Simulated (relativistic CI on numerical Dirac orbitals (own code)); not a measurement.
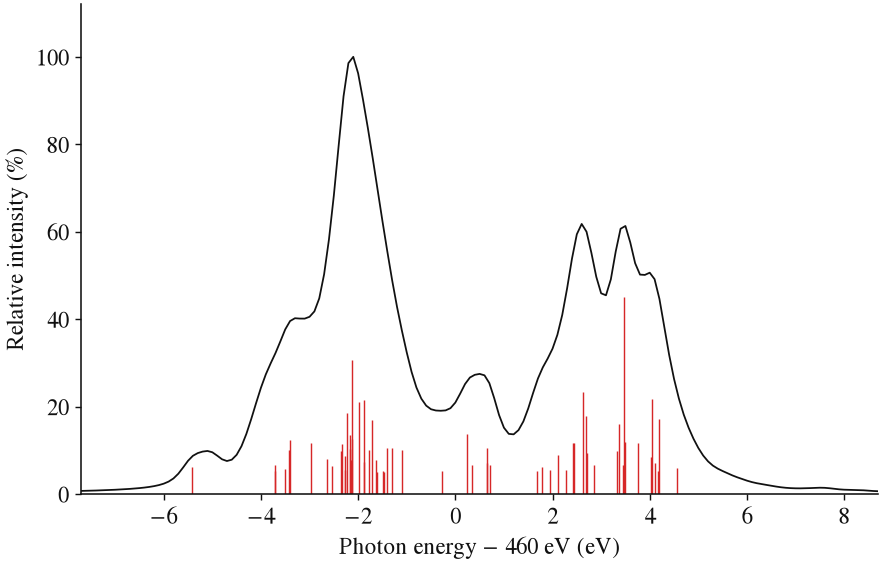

L₂,₃ X-ray absorption of Ti²⁺, [Ar] 3d², in a field of Oh symmetry with 10Dq = 12,000 cm⁻¹. Sticks are the strongest transitions, on a scale of their own. Multiplet model: relativistic Dirac–Coulomb–Breit theory, one configuration a step, Slater integrals scaled by 0.7, 300 K, Voigt broadening (Lorentzian 0.4 eV, Gaussian 0.3 eV full widths), computed with a radial Dirac CI code.

### Give the peaks, the centroid and the ground-state spin.

The main maxima lie at 454.9 eV (10), 457.9 eV (100), 460.5 eV (27), 462.6 eV (62) and 463.5 eV (61), heights in % of the largest; the centroid is at 460.1 eV. The ground state has S = 1.00.

Limits of the model: free-ion energies, so absolute edge positions are off by a few eV from solids.
